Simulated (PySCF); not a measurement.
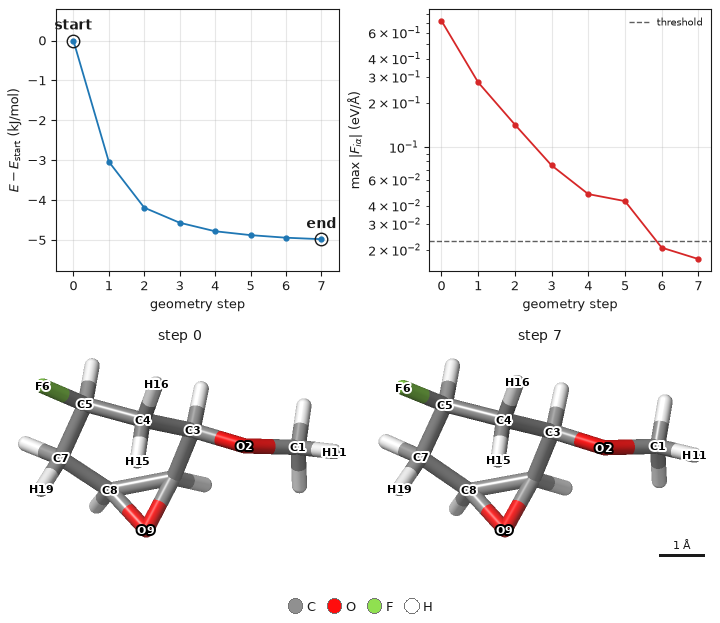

First and last geometry of a relaxation of C$_{7}$H$_{11}$FO$_{2}$, with the history of the run. The picture is a stick view, seen from a free direction.

The start comes from GFN2-xTB.

These are results of PBE0-D3(BJ)/def2-SVP geometry optimisation, gas phase (PySCF 2.14.0, density-fitted response routines), not measurements. 

Read the history and describe the run.

Answer. It converged. An H atom moves most after the best rigid fit: 0.16 Å. Largest moves by element: H 0.16 Å, O 0.07 Å, F 0.04 Å, C 0.03 Å. Among the contacts that change: C–O 1.397 → 1.409 Å, C–O 1.406 → 1.394 Å, C–H 1.095 → 1.106 Å, C–C 1.524 → 1.513 Å. Among the angles between lasting bonds that change: C–C–O 118.5° → 116.3°. After 7 geometry steps the energy has fallen by 4.98 kJ/mol. The largest force component goes from 0.72 to 0.017 eV/Å. The run took about 3 core-minutes on a shared host.
